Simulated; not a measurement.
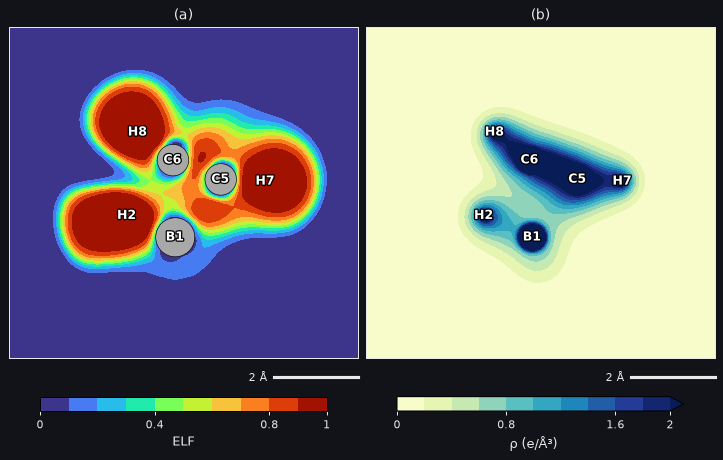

C₂H₃BF₂. (a) ELF; (b) electron density on the plane of atoms B1, C5 and H7. Grey discs cover the atomic cores in the ELF map.

A transition-state structure; geometry: PBE0-D4/def2-TZVP.

These are results of RKS PBE0-D4/def2-TZVPP, not measurements.

```xyz
8

B    -0.1427   -0.7833   -0.0823
H    -0.8444   -0.5401    0.9388
F    -0.9402   -1.1573   -1.1296
F     0.8818   -1.6329    0.2357
C     0.5702    0.7720   -0.4920
C    -0.1267    0.9651    0.5052
H     1.2323    0.9578   -1.3109
H    -0.6301    1.4187    1.3351
```

What do the fields say about this system?

Atoms in the plane: B, H and C. C–C (1.23 Å): the density is about 2.7 e/Å³ at the midpoint; the ELF peaks at about 0.85 between the atoms: a short, multiple covalent bond. C–B (1.76 Å): ρ is about 0.91 e/Å³ halfway, with its minimum of 0.75 e/Å³ about 1.2 Å from C; the ELF peaks at about 0.85 between the atoms, as expected for localised, covalent bonding. C–H (1.07 Å): ρ is about 2.1 e/Å³ halfway; the ELF climbs to about 1 towards the hydrogen, as it does in any bond to H; a covalent bond by its length. B–H (1.26 Å): ρ is about 1.1 e/Å³ halfway; the ELF climbs to about 1 towards the hydrogen (a covalent bond by its length).

Timing: a run of the PBE0-D4/def2-TZVPP calculation behind this (8 atoms in its input) took 1.5 s of wall time on 4 threads of Arm Neoverse V2. The command was `dft run in.yaml --threads 4 --pin off --events-out ev --progress --plain --max-ram 9574MiB`. The host was shared with other jobs. The program was a development build.
